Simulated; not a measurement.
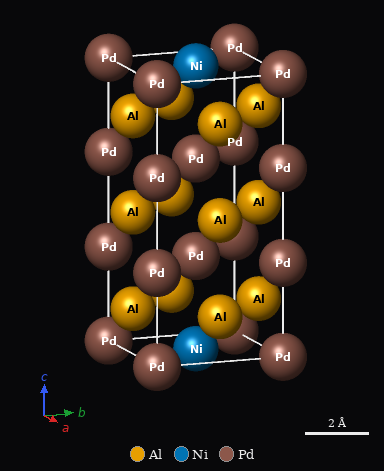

A spheres-only rendering, viewed slightly off an axis. The wireframe shows the conventional unit cell.

Al$_{6}$NiPd$_{5}$, space group P4/mmm (No. 123), a = 4.297 Å, b = 4.297 Å, c = 9.215 Å, α = 90.00°, β = 90.00°, γ = 90.00°. The initial geometry was a structure type filled with these elements by a generator (whether the compound takes this form wasn't checked). Earlier steps of the study, as a rule a relaxation of our own, may have changed the cell and positions, so they can lie some per cent off the listed ones. The program was used for an electronic-structure calculation on it.

This one geometry was computed with an electronic-structure code (DFT, plane waves, PAW) at three levels of theory: r2SCAN, LDA and PBE.

Which level gives the highest pressure at this volume, and what does that say about its equilibrium volume?

Answer. Highest: PBE (0.0 GPa), which points to the largest equilibrium volume. Lowest, with the smallest volume: LDA (-9.5 GPa). Levels within 0.5 GPa of each other can't be told apart.

How does the band gap change with the level of theory?

Answer. All levels give a metal.

Collect the results in a table.

Answer.
| level | cutoff (eV) | k-mesh of the run's cell | gap (eV) | pressure (GPa) |
| --- | --- | --- | --- | --- |
| r2SCAN | 500 | 10×10×4 | metal | -4.1 |
| LDA | 420 | 10×10×4 | metal | -9.5 |
| PBE | 420 | 10×10×4 | metal | 0.0 |

Gaps are taken on the k-mesh, the band path or extra points of each run.

Wall times with 12 atoms in the input: PBE single point, 82 s; LDA single point, 85 s; r2SCAN single point, 2.2 min. They ran on 4 threads of Intel Xeon at 2.5 GHz (Skylake/Cascade Lake). Launch command: `dft run input.yaml --threads 4 --pin off --max-ram 8192MiB --backend cpu --events-out ev --progress --plain --runs-dir out`. This isn't a like-for-like benchmark. The hosts were shared with other jobs. The program was a development build.
